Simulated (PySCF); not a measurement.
# Two runs on C5H16AlNO

System: C5H16AlNO, SMILES C[CH2][Al@H-]([NH3+])[O]C(C)C.
Method of the first run: GIAO PBE0/pcSseg-1 NMR shielding, non-relativistic, IEF-PCM dichloromethane (PySCF 2.14.0).

The geometry comes from this level: PBE0-D3(BJ)/def2-SVP. Text and figures count atoms from 1; the logs count them from 0 in places.

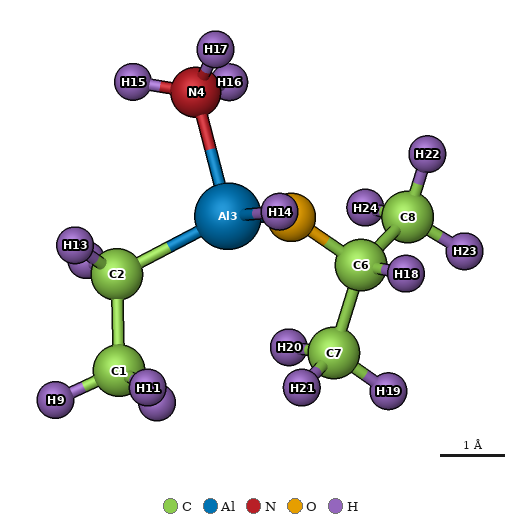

The structure as given in the input (ball-and-stick view, seen at a tilt; atoms are numbered from 1 in the order of the input). Sticks mark near contacts.

**The input, the first run**
```
{"job": {"kind": "nmr", "xc": "PBE0", "basis": "pcSseg-1", "solvent": "dichloromethane", "pop": false}, "charge": 0, "multiplicity": 1}
C     -1.969614    -0.042966     2.332723
C     -2.197966    -0.440162     0.873107
Al    -1.124105     0.542821    -0.465131
N     -1.693976    -0.341675    -2.229972
O      0.529766     0.027115    -0.748061
C      1.775891     0.479184    -0.319476
C      2.051066     0.047583     1.115817
C      2.843813    -0.036330    -1.272450
H     -2.603830    -0.605781     3.039602
H     -0.924592    -0.214431     2.641042
H     -2.177637     1.027206     2.500896
H     -2.001883    -1.523583     0.751977
H     -3.269665    -0.308647     0.623471
H     -1.395809     2.110167    -0.705633
H     -2.354356    -1.113322    -2.136546
H     -0.794313    -0.715981    -2.544292
H     -2.043931     0.297555    -2.943143
H      1.807609     1.590675    -0.348465
H      3.034907     0.398209     1.465232
H      2.023435    -1.051452     1.190277
H      1.285123     0.450944     1.796837
H      2.630472     0.298757    -2.298821
H      3.847342     0.319806    -0.992535
H      2.849833    -1.138392    -1.267242
```

The first line tells a small driver script what to run in PySCF; the rest is the geometry in Å.

Hardware: 1 CPU thread, shared host.

**Output (the first run)**
```
coarse grid: 19128 points
cycle   1  E = -571.8992489603  dE =  3.572e-01  |g| = 8.695e-01  |ddm| = 4.003e+00
cycle   2  E = -571.6880860356  dE =  2.112e-01  |g| = 1.355e+00  |ddm| = 2.313e+00
cycle   3  E = -572.0537289791  dE = -3.656e-01  |g| = 1.773e-01  |ddm| = 1.718e+00
cycle   4  E = -572.0596599841  dE = -5.931e-03  |g| = 5.015e-02  |ddm| = 1.691e-01
cycle   5  E = -572.0602491052  dE = -5.891e-04  |g| = 8.150e-03  |ddm| = 4.421e-02
cycle   6  E = -572.0602632006  dE = -1.410e-05  |g| = 2.921e-03  |ddm| = 8.609e-03
cycle   7  E = -572.0602651940  dE = -1.993e-06  |g| = 4.327e-04  |ddm| = 2.406e-03
final grid: 176088 points
cycle   8  E = -572.1137738897  dE = -4.013e-05  |g| = 1.199e-02  |ddm| = 2.736e-02
cycle   9  E = -572.1137489035  dE =  2.499e-05  |g| = 1.664e-02  |ddm| = 1.959e-02
cycle  10  E = -572.1138044122  dE = -5.551e-05  |g| = 1.778e-03  |ddm| = 1.206e-02
cycle  11  E = -572.1138050273  dE = -6.150e-07  |g| = 1.773e-04  |ddm| = 1.686e-03
cycle  12  E = -572.1138050329  dE = -5.620e-09  |g| = 6.319e-05  |ddm| = 2.041e-04
cycle  13  E = -572.1138050336  dE = -6.805e-10  |g| = 2.084e-05  |ddm| = 6.016e-05
converged SCF energy = -572.1138050336

GIAO shielding tensors (ppm)
atom      isotropic    diamagn.    paramagn.     s11        s22        s33       span
  0 C      174.552     245.687     -71.135    168.015    170.062    185.580     17.565
  1 C      180.385     253.962     -73.577    170.981    182.646    187.527     16.546
  2 Al     438.187     798.961    -360.774    378.656    441.598    494.307    115.652
  3 N      230.882     321.192     -90.310    218.244    228.692    245.708     27.464
  4 O      241.649     405.049    -163.400    206.857    256.123    261.967     55.110
  5 C      119.945     236.474    -116.530     95.430    107.708    156.696     61.265
  6 C      153.613     250.816     -97.203    133.004    144.811    183.025     50.020
  7 C      155.620     248.096     -92.477    135.948    145.832    185.079     49.132
  8 H       30.065      27.733       2.332     24.784     27.586     37.825     13.041
  9 H       30.187      31.664      -1.477     24.849     30.090     35.623     10.774
 10 H       30.274      29.787       0.487     26.237     28.234     36.352     10.115
 11 H       31.472      34.331      -2.859     27.832     30.374     36.209      8.377
 12 H       31.609      31.499       0.110     26.427     30.978     37.422     10.995
 13 H       27.570      32.434      -4.864     24.776     25.324     32.610      7.835
 14 H       29.134      29.959      -0.824     22.869     25.663     38.871     16.002
 15 H       28.843      32.734      -3.891     21.488     27.128     37.915     16.427
 16 H       28.830      28.376       0.454     23.080     23.679     39.730     16.650
 17 H       27.265      30.912      -3.647     24.012     26.591     31.192      7.180
 18 H       30.110      29.950       0.160     25.722     27.982     36.626     10.904
 19 H       30.227      32.085      -1.858     27.867     28.983     33.830      5.963
 20 H       29.991      32.726      -2.735     25.990     29.010     34.973      8.983
 21 H       29.971      29.723       0.248     26.214     28.203     35.496      9.282
 22 H       30.234      28.228       2.007     26.018     27.824     36.861     10.843
 23 H       30.306      30.171       0.136     27.912     28.635     34.371      6.459
```

For the second run the input was changed thus:
```diff
-"solvent": "dichloromethane"
-"pop": false
+"solvent": "acetonitrile"
+"pop": true
```

Predict how the results change.

The total energy of the second run is 1.4 kcal/mol lower: the change of the electrostatic solvation energy at this fixed geometry, without cavity or dispersion terms. The dipole moment goes from 5.28 to 5.37 D. Of all shieldings, the largest change is that of Al3, by +0.5 ppm. The number of SCF iterations is the same.

**Output (the second run)**
```
coarse grid: 19128 points
cycle   1  E = -571.9025964697  dE =  3.540e-01  |g| = 8.673e-01  |ddm| = 4.003e+00
cycle   2  E = -571.6979225674  dE =  2.047e-01  |g| = 1.343e+00  |ddm| = 2.284e+00
cycle   3  E = -572.0561825532  dE = -3.583e-01  |g| = 1.748e-01  |ddm| = 1.687e+00
cycle   4  E = -572.0619426576  dE = -5.760e-03  |g| = 4.915e-02  |ddm| = 1.659e-01
cycle   5  E = -572.0625096011  dE = -5.669e-04  |g| = 7.920e-03  |ddm| = 4.354e-02
cycle   6  E = -572.0625228719  dE = -1.327e-05  |g| = 2.877e-03  |ddm| = 8.427e-03
cycle   7  E = -572.0625248103  dE = -1.938e-06  |g| = 4.316e-04  |ddm| = 2.433e-03
final grid: 176088 points
cycle   8  E = -572.1160272924  dE = -4.023e-05  |g| = 1.198e-02  |ddm| = 2.736e-02
cycle   9  E = -572.1160025705  dE =  2.472e-05  |g| = 1.659e-02  |ddm| = 1.953e-02
cycle  10  E = -572.1160577329  dE = -5.516e-05  |g| = 1.774e-03  |ddm| = 1.202e-02
cycle  11  E = -572.1160583440  dE = -6.111e-07  |g| = 1.750e-04  |ddm| = 1.670e-03
cycle  12  E = -572.1160583495  dE = -5.501e-09  |g| = 6.343e-05  |ddm| = 2.049e-04
cycle  13  E = -572.1160583502  dE = -6.826e-10  |g| = 2.107e-05  |ddm| = 6.070e-05
converged SCF energy = -572.1160583502

GIAO shielding tensors (ppm)
atom      isotropic    diamagn.    paramagn.     s11        s22        s33       span
  0 C      174.571     245.765     -71.195    168.052    170.057    185.604     17.551
  1 C      180.453     253.933     -73.480    170.916    182.799    187.645     16.729
  2 Al     438.719     798.932    -360.212    379.531    442.122    494.504    114.973
  3 N      230.939     321.278     -90.338    218.051    228.858    245.910     27.860
  4 O      242.144     405.091    -162.946    208.080    256.535    261.817     53.737
  5 C      119.944     236.500    -116.556     95.431    107.731    156.669     61.238
  6 C      153.710     250.925     -97.215    133.098    144.830    183.203     50.105
  7 C      155.716     248.173     -92.457    136.066    145.900    185.183     49.117
  8 H       30.076      27.742       2.334     24.798     27.596     37.834     13.036
  9 H       30.189      31.675      -1.486     24.852     30.099     35.616     10.764
 10 H       30.284      29.802       0.481     26.245     28.249     36.357     10.112
 11 H       31.461      34.321      -2.859     27.816     30.358     36.210      8.394
 12 H       31.574      31.501       0.073     26.392     30.928     37.402     11.011
 13 H       27.631      32.534      -4.903     24.840     25.395     32.659      7.819
 14 H       29.046      29.864      -0.818     22.753     25.555     38.831     16.078
 15 H       28.856      32.722      -3.866     21.496     27.148     37.924     16.428
 16 H       28.755      28.268       0.486     22.983     23.583     39.698     16.716
 17 H       27.273      30.923      -3.650     24.017     26.600     31.203      7.187
 18 H       30.088      29.932       0.156     25.695     27.950     36.618     10.923
 19 H       30.253      32.108      -1.855     27.887     29.015     33.857      5.969
 20 H       29.974      32.716      -2.742     25.975     28.982     34.966      8.991
 21 H       29.960      29.714       0.246     26.194     28.182     35.503      9.308
 22 H       30.212      28.205       2.007     25.990     27.795     36.851     10.861
 23 H       30.316      30.179       0.137     27.916     28.642     34.389      6.473
```

**The two runs side by side**

```csv
quantity,the first run,the second run
outcome,converged,converged
total energy (hartree),−572.113805,−572.116058
HOMO (eV),−6.60,−6.63
LUMO (eV),0.97,0.99
dipole moment (D),5.28,5.37
shielding of C2 (ppm),180.4,180.5
shielding of Al3 (ppm),438.2,438.7
shielding of O5 (ppm),241.6,242.1
shielding of C7 (ppm),153.6,153.7
shielding of C8 (ppm),155.6,155.7
shielding of H15 (ppm),29.1,29.0
shielding of H17 (ppm),28.8,28.8
SCF iterations,13,13
basis functions,223,223
wall time (shared host),45 s,48 s
```
